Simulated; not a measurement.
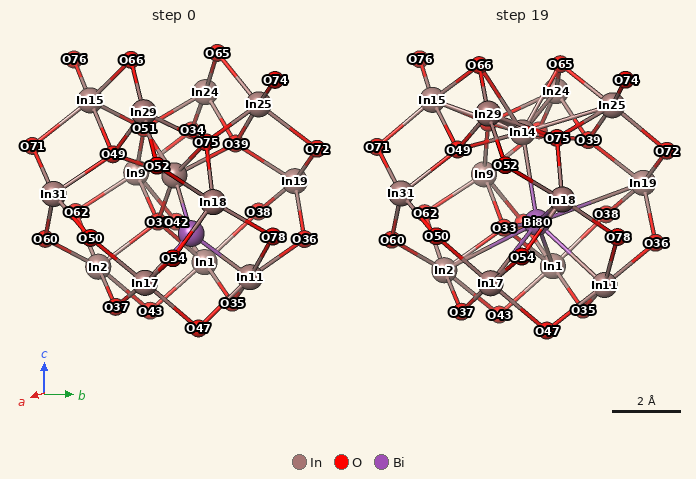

The structure of a defect cell of composition In$_{32}$O$_{47}$Bi (cell charge +1) before (left) and after (right) a relaxation, at one scale.

Style: ball-and-stick. Shown: the atoms within 5.0 Å of the atom that moves most (axes of the cell of the calculation (origin shifted)), slightly off an axis.

All numbers below come from DFT, PBEsol, PAW, plane waves. (plane-wave cutoff 420 eV; k-point mesh 1 × 1 × 1; mesh shifted by (0.25, 0.25, 0.25); collinear spin; atoms relaxed in a fixed cell; force threshold 0.03 eV/Å; at most 80 steps)

Question: Describe what moved and what it gained.

Answer: The largest move is that of In14, 1.29 Å along +c. Largest moves by element: In 1.29 Å, Bi 0.95 Å, O 0.37 Å. The lattice vectors keep their values. Some distances before and after: In14–O65 3.862 → 2.339 Å, In14–O66 3.849 → 2.566 Å, In14–O33 2.154 → 3.416 Å, In18–Bi80 2.253 → 3.159 Å. New bonds form, among them: In14–O65 (3.86 → 2.34 Å), O33–Bi80 (2.93 → 2.15 Å). Bonds break, among them: In14–O33 (2.15 → 3.42 Å). Bond angles that change, for instance: O51–In14–O75 114.6° → 176.3°, O51–In14–Bi80 164.3° → 103.7°, O39–In14–Bi80 111.8° → 77.2°. After 19 geometry steps the energy has fallen by 12.365 eV per cell of the calculation. The largest force component goes from 12 to 0.017 eV/Å. The program noted that the starting moments weren't kept.

Limits of the set-up: the cell is charged, on a uniform background, and energies carry no finite-size correction.

Cost: the PBEsol relaxation behind this (80 atoms in its input) needed 23 s of wall time on one NVIDIA GB200 GPU, with 8 threads of Arm Neoverse V2. The command was `dft run in.yaml --threads 8 --pin off --max-ram 118750MiB --runs-dir r --events-out ev --progress --plain --backend cuda --devices 0, --max-vram 170GiB`. The host was shared, so the time is rough. The program was a development build.
